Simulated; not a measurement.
Zr4HS8: geometry relaxation (part 1 of 3)

- system: Zr4HS8 (slab, 13 atoms in the cell)
- method: DFT PBE+D3(BJ), scalar-relativistic, plane waves, PAW, PAW set soft_1, spin-polarised

The input holds or restrains some coordinates. Forces given for the steps count only the free coordinates.

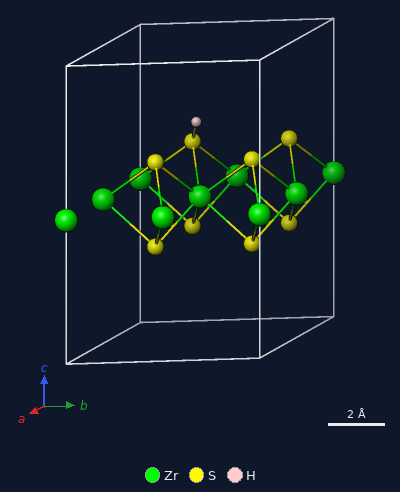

The input geometry (ball-and-stick view of the cell of the calculation, with the vacuum cut short, seen slightly off an axis). An atom can appear more than once, as a periodic image.

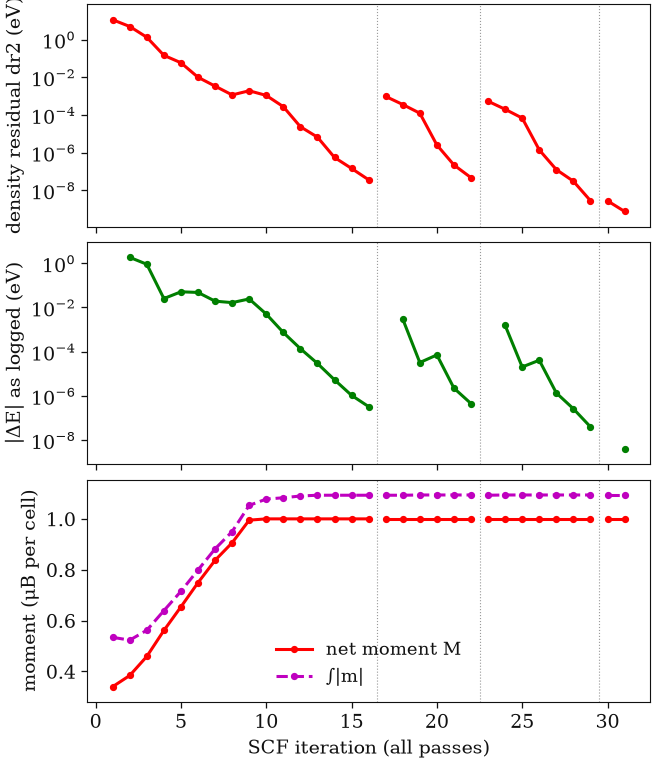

Convergence of the self-consistent field: density residual dr2, size of the energy change and magnetic moment against the SCF iteration. The dotted lines part the SCF passes of the relaxation: geometry steps, rejected trials and re-solves on a re-selected basis. The passes take 16, 6, 7 and 2 iterations. The net moment goes from 0.3 to 1.0 μB per cell.

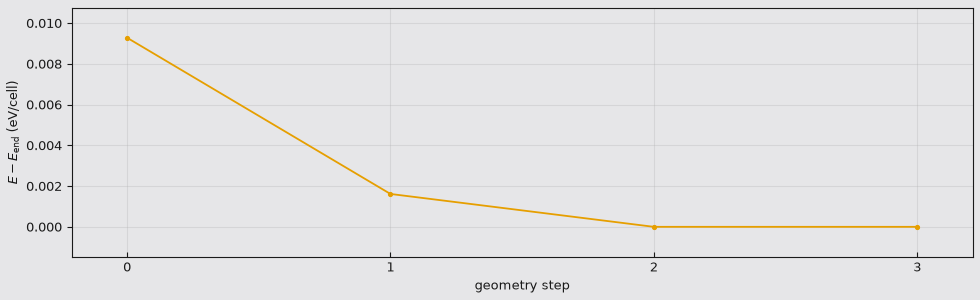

Progress of the restrained relaxation, step by step (the first geometry is step 0 here and step 1 in the log).

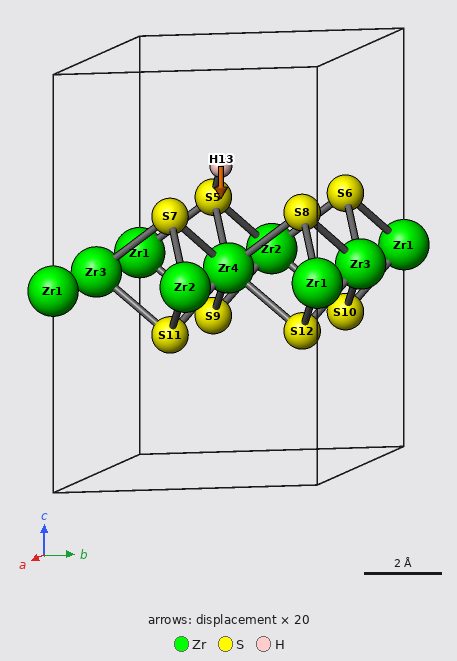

The starting structure with the displacements as orange arrows, magnified 20 times (ball-and-stick view of the cell of the calculation, with the vacuum cut short, seen slightly off an axis). Over 3 geometry steps the energy falls by 9.3 meV per cell of the calculation. The largest force component goes from 0.42 to 0.0054 eV/Å. The largest move is that of H13, 0.044 Å. S and Zr stay in place. The cell doesn't change. Among the contacts that change: S5–H13 1.411 → 1.381 Å. (Atoms are counted from 1 in the order of the input.)

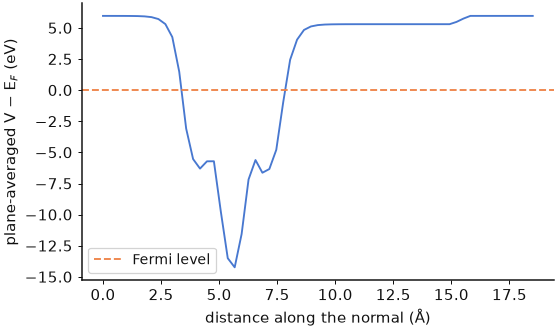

Plane average of the electrostatic potential energy of an electron across the cell, from the Fermi level. The vacuum level lies 5.30 eV above the Fermi level on the upper side and 5.97 eV on the lower.

The input that produced these results follows, with the program's output.

## The input
```yaml
crystal:
  lattice:
    - [7.0834465089, 0.0, 0.0]
    - [-3.5417232544, 6.134444623, 0.0]
    - [0.0, 0.0, 18.6514112421]
  atoms:
    - { symbol: Zr, position: [0.0, 0.0, 0.2989428279] }
    - { symbol: Zr, position: [0.0, 0.5, 0.2989428279] }
    - { symbol: Zr, position: [0.5, 0.0, 0.2989428279] }
    - { symbol: Zr, position: [0.5, 0.5, 0.2989428279] }
    - { symbol: S, position: [0.1666666667, 0.3333333333, 0.3834246722] }
    - { symbol: S, position: [0.1666666667, 0.8333333333, 0.3834246722] }
    - { symbol: S, position: [0.6666666667, 0.3333333333, 0.3834246722] }
    - { symbol: S, position: [0.6666666667, 0.8333333333, 0.3834246722] }
    - { symbol: S, position: [0.1666666667, 0.3333333333, 0.2144609836] }
    - { symbol: S, position: [0.1666666667, 0.8333333333, 0.2144609836] }
    - { symbol: S, position: [0.6666666667, 0.3333333333, 0.2144609836] }
    - { symbol: S, position: [0.6666666667, 0.8333333333, 0.2144609836] }
    - { symbol: H, position: [0.3333333333, 0.4166666667, 0.4355567964], spin: 1.0 }
basis:
  ecutwfc: 420
kpoints:
  mp_grid: { grid: [6, 6, 1] }
hamiltonian:
  xc: pbe
  pseudopotentials: { kind: paw, paw: { folder: soft_1 } }
  dispersion: d3bj
scf:
  occupations: { method: gaussian, width: 0.05 }
output:
  forces: true
  eigenvalues: true
  populations: true
magnetization:
  spin_polarized: true
relax:
  adjacent_minimum: "off"
  f_tol: 0.025
  max_steps: 16
  constraints:
    - { sites: [0, 1, 2, 3, 4, 5, 6, 7, 8, 9, 10, 11] }
    - { sites: [12], fix: xy }
efield:
  axis: 3
  dipole_correction: true
  ramp_width: 0.04
```

Launch command:
```bash
dft run input.yaml --threads 4 --pin off --max-ram 12288MiB --backend cpu --events-out ev --progress --plain --runs-dir out
```

## The program's output
```
Engine: dft, aarch64-unknown-linux-gnu
Pseudopotentials: kind: paw
Pseudopotential: Zr, paw, valence charge 12, recommended cutoff 420 eV (normal), [file]
Pseudopotential: S, paw, valence charge 6, recommended cutoff 420 eV (normal), [file]
Pseudopotential: H, paw, valence charge 1, recommended cutoff 420 eV (normal), [file]
Functional definition: PBE
  parameter kappa = 0.804
  parameter beta = 0.06672455060314922
  exchange = pbe_x(kappa = kappa, mu = beta*pi^2/3)
  correlation = pbe_c(beta = beta)
Crystal: 13 atoms, lattice volume = 810.460 Å³
Basis set: ecut = 420 eV, 15849 PW (Γ), exchange–correlation on 96×96×250 points (8 copies of the dense FFT grid, shifted against one another)
Bands: 62, of which v1, the nominal top of the filled ones, is band 49 counted from 1 (48 counted from 0)
Symmetry: 2 space group operations
k-points: 13 of 36 (time reversal used)
Non-local potential: Zr, projectors of the file, l = 0: 3, l = 1: 2, l = 2: 2, l = 3: 1
Non-local potential: S, projectors of the file, l = 0: 2, l = 1: 2, l = 2: 1
Non-local potential: H, projectors of the file, l = 0: 2, l = 1: 1
PAW form: soft (Blöchl's): semilocal exchange-correlation on the pseudo side does not see the compensation charge
PAW one-centre angular grid: Zr, 590 points (default); XC on 64 Gauss nodes
PAW one-centre angular grid: S, 110 points (default); XC on 64 Gauss nodes
PAW one-centre angular grid: H, 110 points (default); XC on 64 Gauss nodes
Initial density: superposition of atomic densities (neutral atoms: chi_scale 0, normalization atom)
Starting moments: Σ|m| = 1 μB on 1 of 13 sites
Initial wavefunctions: pseudopotential atomic-orbital guess
Functional: x = pbe(κ = 0.804, μ = 0.2195149727645171), c = pbe(β = 0.06672455060314922)
SCF iter   1: F=—  HF=-23989.315974 eV  |F-HF|=—  |Δ(HF+E_count)|=         —  Δρ=1.53e-2 (↑1.52e-2 ↓1.53e-2)  dr2=1.12e1  dr2_m=2.55e-1  M=0.340 μB ∫|m|=0.534 μB  β_m=0.30  ethr=3.10e-3  p=-0.000 e·Å  D=-2.26e-7 V/Å  ΔV_dip=0.00 eV  dr2_dipole=1.57e-1  V_vac-E_F(+/−)=6.65/6.65 eV  ⟨swp⟩=8.3  Hψ=8600  notcnv=0  defer=37
efield: sawtooth ramp at fractional position 0.8050 (placed from the atoms, in the widest stretch of the axis that holds none; the zero of the levels goes with the place), width 0.0400; the density the first Hamiltonian is built on has a dipole p = -0.000 e·Å; the dipole correction subtracts the counter field D = -2.26e-7 V/Å, which shifts the + side's vacuum level by +0.00 eV against the − side's; the planar-averaged density in the ramp window peaks in size at 3.9e-7 e/Å³
preconditioner: auto → LDOS  [metal: Δε(μ)=0.017 eV  Ē_g=8.276 eV  σ=0.050 eV  W_gap=0.18  n_scr=94 (ndim 8)  ℏωp=10.5 eV  f_vac=0.622  D(μ)=13.97/eV (n_scr^D=64)]
spin=Collinear: LDOS preconditioning applied to the charge; magnetization (m = ρ↑ − ρ↓) channel mixes plain (no charge-response kernel on spin).
SCF iter   2: F=—  HF=-23987.474178 eV  |F-HF|=—  |Δ(HF+E_count)|=    1.84e0  Δρ=1.08e-2 (↑1.04e-2 ↓1.08e-2)  dr2=4.92e0  dr2_m=1.58e-1  M=0.384 μB ∫|m|=0.523 μB  β_m=0.30  ethr=3.10e-3  p=0.042 e·Å  D=9.45e-3 V/Å  ΔV_dip=-0.18 eV  dr2_dipole=9.85e-2  V_vac-E_F(+/−)=6.04/6.22 eV  ⟨swp⟩=2.6  Hψ=2731  notcnv=0  defer=144  κ⁻¹=1.0e0(r=1)
SCF iter   3: F=—  HF=-23986.576580 eV  |F-HF|=—  |Δ(HF+E_count)|=   8.98e-1  Δρ=6.50e-3 (↑6.15e-3 ↓6.50e-3)  dr2=1.32e0  dr2_m=9.35e-2  M=0.459 μB ∫|m|=0.562 μB  β_m=0.30  ethr=3.10e-3  p=0.109 e·Å  D=2.44e-2 V/Å  ΔV_dip=-0.46 eV  dr2_dipole=3.25e-2  V_vac-E_F(+/−)=5.28/5.74 eV  ⟨swp⟩=2.9  Hψ=2569  notcnv=0  defer=144  κ⁻¹=1.4e-2(r=2)
SCF iter   4: F=—  HF=-23986.601758 eV  |F-HF|=—  |Δ(HF+E_count)|=   2.52e-2  Δρ=3.27e-3 (↑3.23e-3 ↓3.27e-3)  dr2=1.45e-1  dr2_m=5.50e-2  M=0.561 μB ∫|m|=0.639 μB  β_m=0.30  ethr=1.36e-3  p=0.162 e·Å  D=3.62e-2 V/Å  ΔV_dip=-0.67 eV  dr2_dipole=3.70e-3  V_vac-E_F(+/−)=5.11/5.79 eV  ⟨swp⟩=3.2  Hψ=2642  notcnv=0  defer=139  κ⁻¹=9.4e-4(r=3)
SCF iter   5: F=—  HF=-23986.652652 eV  |F-HF|=—  |Δ(HF+E_count)|=   5.09e-2  Δρ=2.53e-3 (↑2.53e-3 ↓2.53e-3)  dr2=5.85e-2  dr2_m=3.40e-2  M=0.654 μB ∫|m|=0.715 μB  β_m=0.30  ethr=1.50e-4  p=0.172 e·Å  D=3.85e-2 V/Å  ΔV_dip=-0.72 eV  dr2_dipole=3.80e-4  V_vac-E_F(+/−)=5.07/5.79 eV  ⟨swp⟩=2.7  Hψ=2549  notcnv=0  defer=139  κ⁻¹=9.1e-4(r=4)
SCF iter   6: F=—  HF=-23986.700235 eV  |F-HF|=—  |Δ(HF+E_count)|=   4.76e-2  Δρ=1.86e-3 (↑1.64e-3 ↓1.86e-3)  dr2=9.94e-3  dr2_m=2.16e-2  M=0.749 μB ∫|m|=0.799 μB  β_m=0.30  ethr=6.03e-5  p=0.164 e·Å  D=3.66e-2 V/Å  ΔV_dip=-0.68 eV  dr2_dipole=1.58e-5  V_vac-E_F(+/−)=5.21/5.89 eV  ⟨swp⟩=2.3  Hψ=2640  notcnv=0  defer=143  κ⁻¹=7.7e-5(r=5)
SCF iter   7: F=—  HF=-23986.719479 eV  |F-HF|=—  |Δ(HF+E_count)|=   1.92e-2  Δρ=1.50e-3 (↑1.36e-3 ↓1.50e-3)  dr2=3.37e-3  dr2_m=1.44e-2  M=0.837 μB ∫|m|=0.882 μB  β_m=0.30  ethr=1.02e-5  p=0.164 e·Å  D=3.67e-2 V/Å  ΔV_dip=-0.69 eV  dr2_dipole=8.70e-6  V_vac-E_F(+/−)=5.24/5.92 eV  ⟨swp⟩=2.0  Hψ=2488  notcnv=0  defer=143  κ⁻¹=7.6e-5(r=6)
SCF iter   8: F=—  HF=-23986.735970 eV  |F-HF|=—  |Δ(HF+E_count)|=   1.65e-2  Δρ=1.20e-3 (↑1.11e-3 ↓1.20e-3)  dr2=1.15e-3  dr2_m=9.75e-3  M=0.906 μB ∫|m|=0.950 μB  β_m=0.96  ethr=3.47e-6  p=0.163 e·Å  D=3.65e-2 V/Å  ΔV_dip=-0.68 eV  dr2_dipole=2.53e-9  V_vac-E_F(+/−)=5.25/5.93 eV  ⟨swp⟩=2.9  Hψ=2393  notcnv=0  defer=143
Mixer restart at iter 8: flushing history
spin-set hold released at iteration 8 (site moments contracting): the magnetisation degrees of freedom join the quasi-Newton model from the next iteration; the mixer history was flushed
SCF iter   9: F=—  HF=-23986.760184 eV  |F-HF|=—  |Δ(HF+E_count)|=   2.42e-2  Δρ=4.98e-4 (↑4.96e-4 ↓4.98e-4)  dr2=1.91e-3  dr2_m=1.55e-3  M=0.995 μB ∫|m|=1.053 μB  β_m=0.39  ethr=1.18e-6  p=0.164 e·Å  D=3.66e-2 V/Å  ΔV_dip=-0.68 eV  dr2_dipole=2.05e-6  V_vac-E_F(+/−)=5.27/5.95 eV  ⟨swp⟩=4.0  Hψ=4195  notcnv=0  defer=143
density mixer auto → msr1: a metal under ldos (density of states about μ 0.72 of a free-electron gas's, 94 screened modes)
SCF iter  10: F=—  HF=-23986.765187 eV  |F-HF|=—  |Δ(HF+E_count)|=   5.00e-3  Δρ=2.41e-4 (↑2.41e-4 ↓1.75e-4)  dr2=1.08e-3  dr2_m=1.88e-4  M=1.000 μB ∫|m|=1.078 μB  β_m=0.64  ethr=1.18e-6  p=0.164 e·Å  D=3.65e-2 V/Å  ΔV_dip=-0.68 eV  dr2_dipole=4.52e-8  V_vac-E_F(+/−)=5.28/5.96 eV  ⟨swp⟩=3.2  Hψ=3424  notcnv=0  defer=134
SCF iter  11: F=—  HF=-23986.765922 eV  |F-HF|=—  |Δ(HF+E_count)|=   7.35e-4  Δρ=1.18e-4 (↑1.18e-4 ↓9.38e-5)  dr2=2.73e-4  dr2_m=5.49e-5  M=1.000 μB ∫|m|=1.083 μB  β_m=0.67  ethr=1.12e-6  p=0.164 e·Å  D=3.67e-2 V/Å  ΔV_dip=-0.68 eV  dr2_dipole=2.24e-6  V_vac-E_F(+/−)=5.28/5.96 eV  ⟨swp⟩=2.0  Hψ=2304  notcnv=0  defer=134
SCF iter  12: F=—  HF=-23986.766058 eV  |F-HF|=—  |Δ(HF+E_count)|=   1.36e-4  Δρ=3.91e-5 (↑3.91e-5 ↓3.68e-5)  dr2=2.36e-5  dr2_m=7.27e-6  M=1.000 μB ∫|m|=1.090 μB  β_m=0.82  ethr=2.82e-7  p=0.164 e·Å  D=3.65e-2 V/Å  ΔV_dip=-0.68 eV  dr2_dipole=1.32e-7  V_vac-E_F(+/−)=5.28/5.96 eV  ⟨swp⟩=2.0  Hψ=2450  notcnv=0  defer=134
SCF iter  13: F=—  HF=-23986.766087 eV  |F-HF|=—  |Δ(HF+E_count)|=   2.92e-5  Δρ=1.15e-5 (↑1.11e-5 ↓1.15e-5)  dr2=6.60e-6  dr2_m=2.92e-7  M=1.000 μB ∫|m|=1.093 μB  β_m=0.80  ethr=1.61e-8  p=0.164 e·Å  D=3.66e-2 V/Å  ΔV_dip=-0.68 eV  dr2_dipole=8.74e-7  V_vac-E_F(+/−)=5.28/5.97 eV  ⟨swp⟩=17.8  Hψ=9371  notcnv=0
SCF iter  14: F=—  HF=-23986.766093 eV  |F-HF|=—  |Δ(HF+E_count)|=   5.29e-6  Δρ=6.68e-6 (↑6.68e-6 ↓4.62e-6)  dr2=5.52e-7  dr2_m=1.80e-7  M=1.000 μB ∫|m|=1.093 μB  β_m=0.80  ethr=6.80e-9  p=0.164 e·Å  D=3.65e-2 V/Å  ΔV_dip=-0.68 eV  dr2_dipole=6.27e-8  V_vac-E_F(+/−)=5.28/5.97 eV  ⟨swp⟩=6.0  Hψ=5678  notcnv=0
SCF iter  15: F=—  HF=-23986.766094 eV  |F-HF|=—  |Δ(HF+E_count)|=   1.05e-6  Δρ=3.90e-6 (↑3.90e-6 ↓2.12e-6)  dr2=1.44e-7  dr2_m=5.53e-8  M=1.000 μB ∫|m|=1.093 μB  β_m=0.90  ethr=5.69e-10  p=0.164 e·Å  D=3.66e-2 V/Å  ΔV_dip=-0.68 eV  dr2_dipole=1.70e-9  V_vac-E_F(+/−)=5.28/5.97 eV  ⟨swp⟩=3.8  Hψ=4178  notcnv=0
SCF iter  16: F=-23986.766094 eV  HF=-23986.766094 eV  |F-HF|=1.50e-8  |Δ(HF+E_count)|=   3.24e-7  Δρ=1.53e-6 (↑1.53e-6 ↓8.08e-7)  dr2=3.60e-8  dr2_m=7.14e-9  M=1.000 μB ∫|m|=1.093 μB  ethr=1.48e-10  p=0.164 e·Å  D=3.66e-2 V/Å  ΔV_dip=-0.68 eV  dr2_dipole=1.35e-9  V_vac-E_F(+/−)=5.28/5.97 eV  ⟨swp⟩=4.1  Hψ=4311  notcnv=0
SCF 1 converged in 16 iterations: F = -23986.766094 eV  dr2 = 3.60e-8
  greatest PAW one-centre occupation: 0.997 electrons in one spin orbital (limit 2), on the Zr atom at site 1 (counted from 0), in its partial waves of l = 0
relax step   1: F+E_penalty+E_count = -23986.76609415 eV  Δ(F+E_penalty+E_count) = +0.000e0 eV  max|allowed force component| = 4.175e-1 eV/Å  Δτ_max = 0.0000 Å  (16 SCF iters, dr2 threshold 1.56e-5 eV, accepted)
Initial density: handed on by an earlier stage of this run
Starting moments: Σ|m| = 1 μB on 1 of 13 sites; this step starts from the density that it was given
Initial wavefunctions: those handed on with the density
iter 1 solved again at ethr=7.64e-7 eV; its pass at ethr=3.10e-3 eV (dr2=7.41e-4 eV) is discarded
SCF iter   1: F=—  HF=-23986.770753 eV  |F-HF|=—  |Δ(HF+E_count)|=         —  Δρ=5.23e-4 (↑3.13e-4 ↓5.23e-4)  dr2=9.56e-4  dr2_m=1.02e-3  M=1.000 μB ∫|m|=1.093 μB  β_m=1.20  ethr=7.64e-7  p=0.164 e·Å  D=3.66e-2 V/Å  ΔV_dip=-0.68 eV  dr2_dipole=4.81e-6  V_vac-E_F(+/−)=5.29/5.97 eV  ⟨swp⟩=3.0  Hψ=5184  notcnv=0  defer=69
efield: sawtooth ramp at fractional position 0.8050 (handed on by an earlier solve), width 0.0400; the density the first Hamiltonian is built on has a dipole p = 0.164 e·Å; the dipole correction subtracts the counter field D = 3.66e-2 V/Å, which shifts the + side's vacuum level by -0.68 eV against the − side's; the planar-averaged density in the ramp window peaks in size at 4.9e-7 e/Å³
preconditioner: auto → LDOS  [metal: Δε(μ)=0.043 eV  Ē_g=7.649 eV  σ=0.050 eV  W_gap=0.46  n_scr=94 (ndim 8)  ℏωp=10.5 eV  f_vac=0.637  D(μ)=4.66/eV (n_scr^D=6)]
spin=Collinear: LDOS preconditioning applied to the charge; magnetization (m = ρ↑ − ρ↓) channel mixes plain (no charge-response kernel on spin).
SCF iter   2: F=—  HF=-23986.773722 eV  |F-HF|=—  |Δ(HF+E_count)|=   2.97e-3  Δρ=1.54e-4 (↑1.45e-4 ↓1.54e-4)  dr2=3.56e-4  dr2_m=9.57e-6  M=1.000 μB ∫|m|=1.093 μB  β_m=0.31  ethr=7.64e-7  p=0.163 e·Å  D=3.64e-2 V/Å  ΔV_dip=-0.68 eV  dr2_dipole=9.94e-7  V_vac-E_F(+/−)=5.29/5.97 eV  ⟨swp⟩=3.0  Hψ=2412  notcnv=0  defer=69
density mixer auto → msr1: a metal under ldos (density of states about μ 0.71 of a free-electron gas's, 94 screened modes)
SCF iter   3: F=—  HF=-23986.773690 eV  |F-HF|=—  |Δ(HF+E_count)|=   3.20e-5  Δρ=1.13e-4 (↑1.13e-4 ↓9.15e-5)  dr2=1.23e-4  dr2_m=1.73e-5  M=1.000 μB ∫|m|=1.094 μB  β_m=0.59  ethr=3.67e-7  p=0.163 e·Å  D=3.63e-2 V/Å  ΔV_dip=-0.68 eV  dr2_dipole=8.16e-8  V_vac-E_F(+/−)=5.29/5.97 eV  ⟨swp⟩=2.0  Hψ=1985  notcnv=0  defer=69
iter 4 did not close the SCF: its close was put off for a magnetic moment that had not settled (scf_convergence_deferred on its scf_iter line)
SCF iter   4: F=-23986.773762 eV  HF=-23986.773761 eV  |F-HF|=1.75e-6  |Δ(HF+E_count)|=   7.08e-5  Δρ=1.33e-5 (↑1.09e-5 ↓1.33e-5)  dr2=2.53e-6  dr2_m=2.38e-7  M=1.000 μB ∫|m|=1.094 μB  β_m=0.62  ethr=1.12e-8  p=0.162 e·Å  D=3.62e-2 V/Å  ΔV_dip=-0.67 eV  dr2_dipole=6.39e-8  V_vac-E_F(+/−)=5.29/5.97 eV  ⟨swp⟩=11.3  Hψ=8562  notcnv=0
iter 5 did not close the SCF: its close was put off for a magnetic moment that had not settled (scf_convergence_deferred on its scf_iter line)
SCF iter   5: F=-23986.773763 eV  HF=-23986.773763 eV  |F-HF|=4.06e-7  |Δ(HF+E_count)|=   2.22e-6  Δρ=3.65e-6 (↑3.65e-6 ↓3.29e-6)  dr2=2.20e-7  dr2_m=4.44e-8  M=1.000 μB ∫|m|=1.094 μB  β_m=0.74  ethr=2.61e-9  p=0.162 e·Å  D=3.61e-2 V/Å  ΔV_dip=-0.67 eV  dr2_dipole=4.48e-9  V_vac-E_F(+/−)=5.30/5.97 eV  ⟨swp⟩=2.9  Hψ=4887  notcnv=0
SCF iter   6: F=-23986.773763 eV  HF=-23986.773763 eV  |F-HF|=3.75e-8  |Δ(HF+E_count)|=   4.45e-7  Δρ=1.30e-6 (↑1.30e-6 ↓1.17e-6)  dr2=4.65e-8  dr2_m=5.64e-9  M=1.000 μB ∫|m|=1.094 μB  ethr=2.27e-10  p=0.162 e·Å  D=3.61e-2 V/Å  ΔV_dip=-0.67 eV  dr2_dipole=5.06e-9  V_vac-E_F(+/−)=5.30/5.97 eV  ⟨swp⟩=1.7  Hψ=4371  notcnv=0
SCF 2 converged in 6 iterations: F = -23986.773763 eV  dr2 = 4.65e-8
relax step   2: F+E_penalty+E_count = -23986.77376337 eV  Δ(F+E_penalty+E_count) = -7.669e-3 eV  max|allowed force component| = 1.773e-1 eV/Å  Δτ_max = 0.0257 Å  (6 SCF iters, dr2 threshold 1.09e-5 eV, accepted)
```

Time and hardware: the PBE+D3(BJ) relaxation behind this (13 atoms in its input) took 4 min of wall time on 4 threads of Arm Neoverse N1, with a peak memory of 2 GiB. The host was shared with other jobs. The program was a development build.
